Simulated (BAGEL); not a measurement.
# A workflow on C2H4FNO (SMILES CN=C(O)F)

Wanted: the energy (singlet C2H4FNO, HF/def2-SV(P)), then a geometry optimisation (triplet C2H4FNO, CASSCF(4,3)/def2-SV(P)) of C2H4FNO. 

The calculation is run with BAGEL 1.2.2.

## (1) The structure to begin with

The species is C2H4FNO (9 atoms), meant as a singlet with charge 0. SMILES: `CN=C(O)F`. All atoms were displaced at random from a relaxed shape.

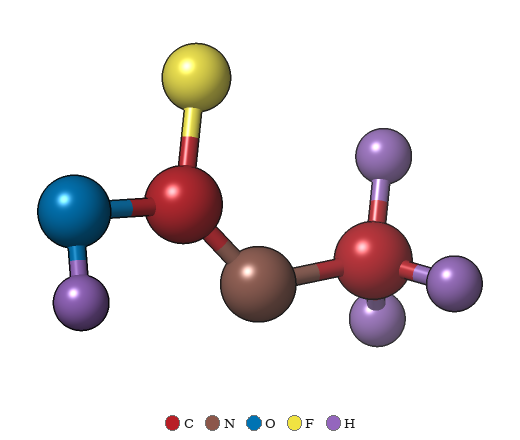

Viewed from a chosen angle; carbon red, nitrogen brown, oxygen blue, fluorine yellow, hydrogen purple.

## (2) A single-point energy at HF/def2-SV(P) (DKH2, density fitting with svp-jkfit) (run 1)

The input, input.json:

```json
{ "bagel" : [

{
  "title" : "molecule",
  "basis" : "def2-sv_p_.json",
  "df_basis" : "svp-jkfit",
  "dkh" : "true",
  "geometry" : [
    { "atom" : "C", "xyz" : [  2.04182262,  0.66472061,  1.13230878 ] },
    { "atom" : "N", "xyz" : [  0.46562096, -0.91736188, -0.21748102 ] },
    { "atom" : "C", "xyz" : [ -1.58197667, -0.34411346, -0.91948593 ] },
    { "atom" : "O", "xyz" : [ -3.42925198, -1.76559757, -2.00664537 ] },
    { "atom" : "F", "xyz" : [ -2.60289365,  2.05304382, -0.64022409 ] },
    { "atom" : "H", "xyz" : [  3.76483711,  0.73767160,  0.15500290 ] },
    { "atom" : "H", "xyz" : [  2.50548204,  0.04392668,  2.96536390 ] },
    { "atom" : "H", "xyz" : [  1.27942584,  2.70484626,  1.28789560 ] },
    { "atom" : "H", "xyz" : [ -2.42266291, -3.30414455, -2.03350783 ] }
  ]
},
{
  "title" : "hf"
},
{
  "title" : "print",
  "file" : "orbitals.molden",
  "orbitals" : "true"
}

]}
```

The basis set def2-SV(P) is read from a file made from the Basis Set Exchange's data (not shown).

Launch:

```bash
$ BAGEL_NUM_THREADS=1 BAGEL input.json > input.out
```

Log:

```text
* using 1 threads per process

  ===============================================================
  ===============================================================

  *** Geometry ***

  { "atom" : "C", "xyz" : [      2.041823,      0.664721,      1.132309 ] },
  { "atom" : "N", "xyz" : [      0.465621,     -0.917362,     -0.217481 ] },
  { "atom" : "C", "xyz" : [     -1.581977,     -0.344113,     -0.919486 ] },
  { "atom" : "O", "xyz" : [     -3.429252,     -1.765598,     -2.006645 ] },
  { "atom" : "F", "xyz" : [     -2.602894,      2.053044,     -0.640224 ] },
  { "atom" : "H", "xyz" : [      3.764837,      0.737672,      0.155003 ] },
  { "atom" : "H", "xyz" : [      2.505482,      0.043927,      2.965364 ] },
  { "atom" : "H", "xyz" : [      1.279426,      2.704846,      1.287896 ] },
  { "atom" : "H", "xyz" : [     -2.422663,     -3.304145,     -2.033508 ] },

  Number of auxiliary basis functions:      453

  Since a DF basis is specified, we compute 2- and 3-index integrals:
    o Being stored without compression. Storage requirement is 0.022 GB

  Number of basis functions:       78
  Number of electrons      :       40

    * METHOD: MOLECULE                             0.19

  *** RHF ***

  === Nuclear Repulsion ===
   182.1936636285

      * DIIS with orbital gradients will be used.

  === RHF iteration (def2-sv_p_.json) ===
      0       -306.47565527          0.02107191           0.05
      1       -306.63985814          0.01324947           0.04
      2       -306.70407330          0.00165808           0.04
      3       -306.70622972          0.00048440           0.04
      4       -306.70640972          0.00017189           0.04
      5       -306.70645560          0.00007282           0.04
      6       -306.70646088          0.00003102           0.04
      7       -306.70646175          0.00000732           0.04
      8       -306.70646180          0.00000307           0.04
      9       -306.70646181          0.00000126           0.04
     10       -306.70646181          0.00000027           0.04
     11       -306.70646181          0.00000012           0.05
     12       -306.70646181          0.00000005           0.05
     13       -306.70646181          0.00000002           0.04
     14       -306.70646181          0.00000001           0.04
    * SCF iteration converged.

    * Permanent dipole moment:
           (   -0.651709,     0.407251,    -0.194437) a.u.

    * METHOD: HF                                   0.87

    * METHOD: PRINT                                0.02

  ===============================================================
```

Run time: 1.2 s. Hardware: 1 thread of Arm Neoverse V1, shared host; peak memory 0.14 GiB.

## (3) The triplet: a structure relaxation at CASSCF(4,3)/def2-SV(P) (DKH2, density fitting with svp-jkfit, 2 states averaged) (run 2)

The input, job.json:

```json
{ "bagel" : [

{
  "title" : "molecule",
  "basis" : "def2-sv_p_.json",
  "df_basis" : "svp-jkfit",
  "dkh" : true,
  "geometry" : [
    { "atom" : "C", "xyz" : [  2.04182262,  0.66472061,  1.13230878 ] },
    { "atom" : "N", "xyz" : [  0.46562096, -0.91736188, -0.21748102 ] },
    { "atom" : "C", "xyz" : [ -1.58197667, -0.34411346, -0.91948593 ] },
    { "atom" : "O", "xyz" : [ -3.42925198, -1.76559757, -2.00664537 ] },
    { "atom" : "F", "xyz" : [ -2.60289365,  2.05304382, -0.64022409 ] },
    { "atom" : "H", "xyz" : [  3.76483711,  0.73767160,  0.15500290 ] },
    { "atom" : "H", "xyz" : [  2.50548204,  0.04392668,  2.96536390 ] },
    { "atom" : "H", "xyz" : [  1.27942584,  2.70484626,  1.28789560 ] },
    { "atom" : "H", "xyz" : [ -2.42266291, -3.30414455, -2.03350783 ] }
  ]
},
{ "title" : "hf" },
{
  "title" : "optimize",
  "internal" : false,
  "maxiter" : 40,
  "maxgrad" : 3.0e-5,
  "method" : [
    {
      "title" : "casscf",
      "nstate" : 2,
      "nact" : 3,
      "nclosed" : 18,
      "nspin" : 2,
      "active" : [7, 20, 21],
      "maxiter" : 200,
      "natocc" : true
    }
  ]
}

]}
```

The basis set def2-SV(P) is read from a file made from the Basis Set Exchange's data (not shown).

Launch:

```bash
$ BAGEL_NUM_THREADS=1 BAGEL job.json > job.out
```

Log:

```text
* using 1 threads per process

  ===============================================================
  ===============================================================

  *** Geometry ***

  { "atom" : "C", "xyz" : [      2.041823,      0.664721,      1.132309 ] },
  { "atom" : "N", "xyz" : [      0.465621,     -0.917362,     -0.217481 ] },
  { "atom" : "C", "xyz" : [     -1.581977,     -0.344113,     -0.919486 ] },
  { "atom" : "O", "xyz" : [     -3.429252,     -1.765598,     -2.006645 ] },
  { "atom" : "F", "xyz" : [     -2.602894,      2.053044,     -0.640224 ] },
  { "atom" : "H", "xyz" : [      3.764837,      0.737672,      0.155003 ] },
  { "atom" : "H", "xyz" : [      2.505482,      0.043927,      2.965364 ] },
  { "atom" : "H", "xyz" : [      1.279426,      2.704846,      1.287896 ] },
  { "atom" : "H", "xyz" : [     -2.422663,     -3.304145,     -2.033508 ] },

  Number of auxiliary basis functions:      453

  Since a DF basis is specified, we compute 2- and 3-index integrals:
    o Being stored without compression. Storage requirement is 0.022 GB

  Number of basis functions:       78
  Number of electrons      :       40

    * METHOD: MOLECULE                             0.19

  *** RHF ***

  === Nuclear Repulsion ===
   182.1936636285

      * DIIS with orbital gradients will be used.

  === RHF iteration (def2-sv_p_.json) ===
      0       -306.47565527          0.02107191           0.05
      1       -306.63985814          0.01324947           0.04
      2       -306.70407330          0.00165808           0.04
      3       -306.70622972          0.00048440           0.04
      4       -306.70640972          0.00017189           0.04
      5       -306.70645560          0.00007282           0.05
      6       -306.70646088          0.00003102           0.05
      7       -306.70646175          0.00000732           0.04
      8       -306.70646180          0.00000307           0.04
      9       -306.70646181          0.00000126           0.04
     10       -306.70646181          0.00000027           0.04
     11       -306.70646181          0.00000012           0.04
     12       -306.70646181          0.00000005           0.04
     13       -306.70646181          0.00000002           0.05
     14       -306.70646181          0.00000001           0.05
    * SCF iteration converged.

    * Permanent dipole moment:
           (   -0.651709,     0.407251,    -0.194437) a.u.

    * METHOD: HF                                   0.88

    * Use approximate Hessian for optimization
  ---------------------------
      CASSCF calculation
  ---------------------------

    ==== Active orbitals : =====
         Orbital 7
         Orbital 20
         Orbital 21
    ============================

    * nstate   :      2
    * nclosed  :     18
    * nact     :      3
    * nvirt    :     57
  === CASSCF iteration (def2-sv_p_.json) ===

    * Using the second-order algorithm

      0  0      -306.30937445     1.91e-02      0.02
      0  1      -305.39890402     0.00e+00      0.02

      1  0      -306.32842902     6.84e-03      0.46
      1  1      -305.44421779     0.00e+00      0.46

      2  0      -306.33592901     4.68e-03      0.37
      2  1      -305.47966515     0.00e+00      0.37

      3  0      -306.34040159     7.14e-03      0.32
      3  1      -305.55663527     0.00e+00      0.32

      4  0      -306.34373342     1.12e-02      0.32
      4  1      -305.84194169     0.00e+00      0.32

      5  0      -306.35694783     6.65e-03      0.32
      5  1      -306.24252114     0.00e+00      0.32

      6  0      -306.36989662     2.26e-03      0.32
      6  1      -306.28679583     0.00e+00      0.32

      7  0      -306.37455408     1.41e-03      0.32
      7  1      -306.29757605     0.00e+00      0.32

      8  0      -306.37553214     1.26e-03      0.27
      8  1      -306.31243348     0.00e+00      0.27

      9  0      -306.37346874     2.31e-03      0.27
      9  1      -306.36482472     0.00e+00      0.27

     10  0      -306.40874734     4.84e-03      0.30
     10  1      -306.40600846     0.00e+00      0.30

     11  0      -306.45474517     1.22e-02      0.26
     11  1      -306.44280298     0.00e+00      0.26

[... 115 further lines ...]

                         Maximum     Tolerance   Converged?
  * Gradient            0.414912      0.000030           No
  * Displacement        0.199337      0.001200           No
  * Energy change    -306.480000      0.000001           No

  *** Geometry optimization started ***
     iter         energy               grad rms       time

      1       -306.47999954          0.12017309        9.40
      2       -306.56683311          0.02818131        5.49
      3       -306.57957106          0.01641246        5.02
      4       -306.57538463          0.01921870        4.98
      5       -306.59839452          0.02312491        5.14
      6       -306.60166110          0.03033568        5.35
      7       -306.60738186          0.02354411        4.80
      8       -306.57931900          0.03585672        5.26
      9       -306.60845703          0.02217157        5.07
     10       -306.62017630          0.00962592        5.19
     11       -306.62139759          0.00755914        4.88
     12       -306.62368679          0.00457690        5.23
     13       -306.62008604          0.01126152        5.04
     14       -306.62468804          0.00200476        5.17
     15       -306.62481487          0.00176962        4.66
     16       -306.62514706          0.00198732        4.88
     17       -306.62459307          0.00728152        5.21
     18       -306.62558265          0.00172748        5.10
     19       -306.62566886          0.00159273        4.65
     20       -306.62705788          0.00386754        5.11
     21       -306.62761934          0.00742131        5.16
     22       -306.62840935          0.00486881        5.04
     23       -306.62621102          0.00780192        5.04
     24       -306.62882926          0.00531015        5.03
     25       -306.62998938          0.00567675        5.06
     26       -306.63093864          0.00484859        4.82
     27       -306.62925565          0.00971234        4.86
     28       -306.63248127          0.00268990        4.88
     29       -306.63330950          0.00403314        4.95
     30       -306.63323313          0.00592196        5.09
     31       -306.63384040          0.00279798        4.99
     32       -306.63414588          0.00227308        4.81
     33       -306.63332556          0.00470523        5.05
     34       -306.63490294          0.00221262        5.07
     35       -306.63544176          0.00417830        5.20
     36       -306.63588151          0.00266537        4.58
     37       -306.63549144          0.00390070        4.79
     38       -306.63630409          0.00262129        5.04
     39       -306.63648982          0.00228192        4.77

  *** Geometry ***

  { "atom" : "C", "xyz" : [      2.209594,      0.701418,      1.222116 ] },
  { "atom" : "N", "xyz" : [      0.485218,     -0.858382,     -0.184622 ] },
  { "atom" : "C", "xyz" : [     -1.755217,      0.359258,     -0.947409 ] },
  { "atom" : "O", "xyz" : [     -2.381702,     -0.002609,     -3.360278 ] },
  { "atom" : "F", "xyz" : [     -3.617251,     -0.208988,      0.656962 ] },
  { "atom" : "H", "xyz" : [      2.890405,      2.221543,     -0.012033 ] },
  { "atom" : "H", "xyz" : [      3.804773,     -0.413640,      1.909793 ] },
  { "atom" : "H", "xyz" : [      1.215621,      1.518720,      2.840024 ] },
  { "atom" : "H", "xyz" : [     -2.139264,     -1.743211,     -3.809966 ] },

    * METHOD: OPTIMIZE                           199.81

  ===============================================================
```

Run time: 3.4 min. Hardware: 1 thread of Arm Neoverse V1, shared host; peak memory 0.17 GiB.

No converged result was reached.

## (4) Outcome

| quantity | value |
| --- | --- |
| run 1, HF/def2-SV(P): total energy | -306.70646 Eh |
| run 1, HF/def2-SV(P): dipole moment | 2.01 D |
| run 1, HF/def2-SV(P): HOMO energy | -11.82 eV |
| run 1, HF/def2-SV(P): LUMO energy | 5.02 eV |
| run 1, HF/def2-SV(P): HOMO–LUMO gap | 16.84 eV |
| triplet | no result (not converged) |

In words: 1 of the 2 runs gave no usable result.
